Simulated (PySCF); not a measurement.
Run report: C$_{3}$H$_{3}$FN (charge −1), NMR shielding calculation

System: C$_{3}$H$_{3}$FN, charge −1, SMILES C[C-](F)C#N.
Method: GIAO PBE0/pcSseg-1 NMR shielding, non-relativistic, gas phase (PySCF 2.14.0).

The geometry comes from this level: GFN2-xTB. It belongs to a series of runs on one base structure; here: PBE0/pcSseg-1; grid level 4. Figures and captions count atoms from 1; the log counts them from 0 in places.

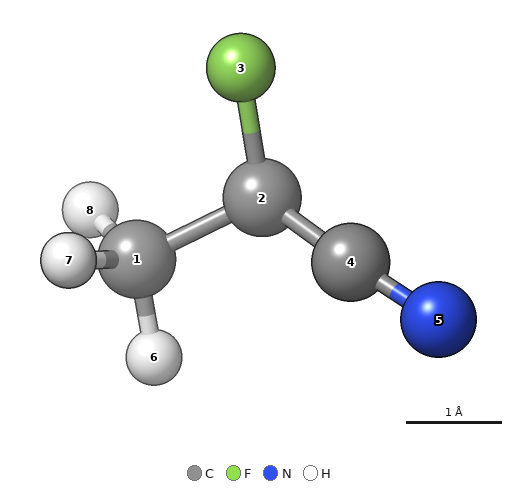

**Figure 1.** The structure as given in the input (ball-and-stick view, seen at a tilt; atoms are numbered from 1 in the order of the input). Bond lengths as drawn: C–C 1.37 to 1.51 Å, C–F 1.45 Å, C–H 1.09 to 1.11 Å and C–N 1.17 Å.

The input
```
{"job": {"kind": "nmr", "xc": "PBE0", "basis": "pcSseg-1", "pop": false, "grid": 4}, "charge": -1, "multiplicity": 1}
C     -0.951950    -0.126090    -0.087751
C      0.417933     0.497681    -0.153981
F      0.438947     1.711618     0.646932
C      1.528495    -0.284833    -0.018785
N      2.508706    -0.915386    -0.156942
H     -0.943010    -1.050684    -0.667658
H     -1.290003    -0.369946     0.936241
H     -1.700060     0.547053    -0.522621
```

The first line tells a small driver script what to run in PySCF; the rest is the geometry in Å.

Machine: 1 CPU thread, shared host.

Command:
```bash
OMP_NUM_THREADS=1 python <driver script> task.json out
```

What the program printed
```
coarse grid: 7272 points
cycle   1  E = -270.2389002191  dE =  4.590e-01  |g| = 6.028e-01  |ddm| = 2.605e+00
cycle   2  E = -270.1393531400  dE =  9.955e-02  |g| = 9.596e-01  |ddm| = 1.713e+00
cycle   3  E = -270.3061026946  dE = -1.667e-01  |g| = 2.371e-01  |ddm| = 1.075e+00
cycle   4  E = -270.3190036734  dE = -1.290e-02  |g| = 5.187e-02  |ddm| = 2.406e-01
cycle   5  E = -270.3194625393  dE = -4.589e-04  |g| = 2.250e-02  |ddm| = 6.339e-02
cycle   6  E = -270.3195589583  dE = -9.642e-05  |g| = 3.201e-03  |ddm| = 2.304e-02
cycle   7  E = -270.3195608486  dE = -1.890e-06  |g| = 1.294e-03  |ddm| = 3.760e-03
final grid: 189664 points
cycle   8  E = -270.3555476404  dE = -1.915e-05  |g| = 6.989e-03  |ddm| = 1.864e-02
cycle   9  E = -270.3555400561  dE =  7.584e-06  |g| = 9.519e-03  |ddm| = 1.309e-02
cycle  10  E = -270.3555588948  dE = -1.884e-05  |g| = 1.331e-03  |ddm| = 7.181e-03
cycle  11  E = -270.3555591750  dE = -2.802e-07  |g| = 5.021e-04  |ddm| = 1.481e-03
cycle  12  E = -270.3555592265  dE = -5.150e-08  |g| = 1.507e-04  |ddm| = 4.883e-04
cycle  13  E = -270.3555592309  dE = -4.372e-09  |g| = 3.050e-05  |ddm| = 1.198e-04
cycle  14  E = -270.3555592311  dE = -2.157e-10  |g| = 7.696e-06  |ddm| = 4.480e-05
```

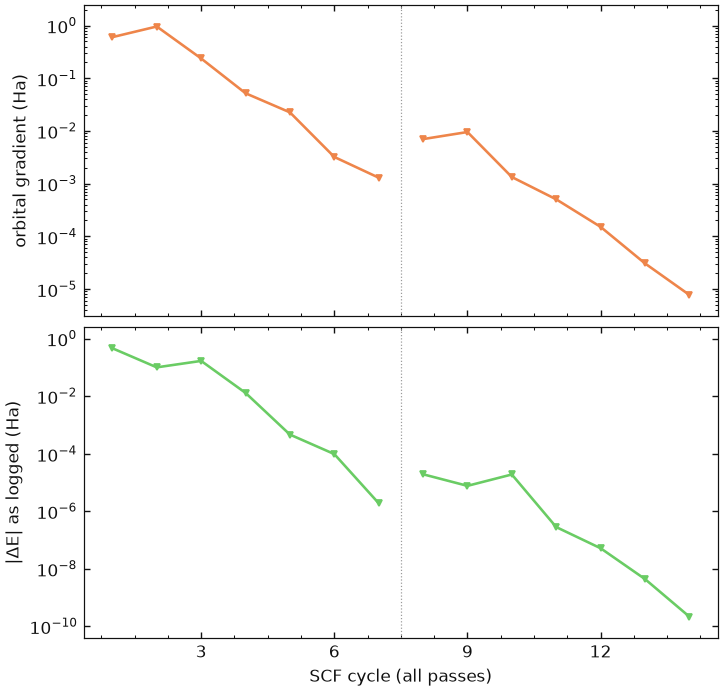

**Figure 2.** Convergence of the self-consistent field: orbital gradient and size of the energy change against the SCF cycle. The dotted line marks the change from a coarse to the final integration grid. The first 7 cycles use a coarse grid, the final grid takes over at cycle 8, and the field converges after 14 cycles in all.

```
converged SCF energy = -270.3555592311

GIAO shielding tensors (ppm)
atom      isotropic    diamagn.    paramagn.     s11        s22        s33       span
  0 C      159.212     246.411     -87.199    146.669    150.273    180.693     34.024
  1 C       56.776     247.437    -190.660    -94.384     82.750    181.964    276.348
  2 F      468.786     475.100      -6.314    330.696    389.058    686.604    355.908
  3 C       41.867     257.951    -216.084    -64.847    -56.905    247.351    312.198
  4 N     -102.866     344.419    -447.286   -221.572   -106.781     19.755    241.327
  5 H       29.967      30.320      -0.353     27.341     27.917     34.644      7.303
  6 H       28.788      29.286      -0.498     24.055     27.319     34.989     10.934
  7 H       29.258      29.855      -0.598     25.074     28.450     34.250      9.176
```

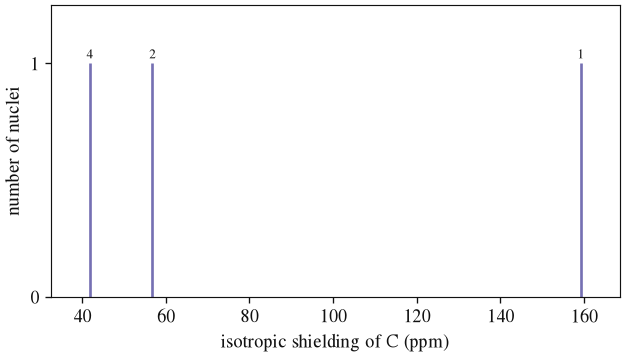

**Figure 3.** Isotropic shieldings of the carbon nuclei in this fixed geometry, labelled by atom number; shielding grows to the right, so chemical shift grows to the left. The least shielded is C4 (41.9 ppm), the most shielded C1 (159.2 ppm).

Results in brief

| quantity | value |
| --- | --- |
| outcome | converged |
| total energy | −270.355559 hartree |
| HOMO | 0.75 eV |
| LUMO | 5.86 eV |
| isotropic shielding, C | 41.9 to 159.2 ppm |
| isotropic shielding, F | 468.8 ppm |
| isotropic shielding, N | −102.9 ppm |
| isotropic shielding, H | 28.8 to 30.0 ppm |
| wall time | 15 s |
| peak memory | 0.55 GiB |

Settings chosen away from the usual ones: PBE0/pcSseg-1; grid level 4. The highest filled orbital lies above zero: either the extra electron isn't bound at this level, or the self-interaction error of the functional lifts the level.

Hardware: one thread of Arm Neoverse N1. The machine was shared with other jobs.
